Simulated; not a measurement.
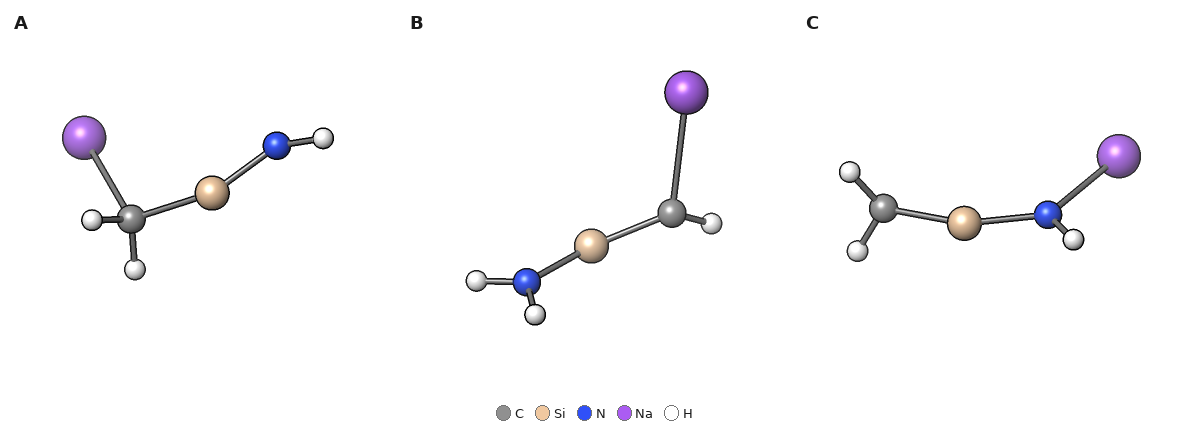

3 stationary structures of one formula. Charge +1, singlet. Geometries: PBE0-D4/def2-TZVP. Electronic energies: r2SCAN-D4/def2-TZVPP, without zero-point energy. No frequency run is at hand to confirm each as a minimum. Each is one conformer, not always the lowest.

Which is lowest in energy, and by how much?

Answer. C is lowest (Cs); A lies 24.8 kJ/mol above it (Cs), B lies 66.4 kJ/mol above it (C1).

Time and hardware: 3 timed runs behind this (r2SCAN-D4/def2-TZVPP; inputs of 7 atoms) needed 5.5 to 6.5 s of wall time each, on 2 threads of Arm Neoverse V1. The hosts were shared with other jobs. The program was a development build.
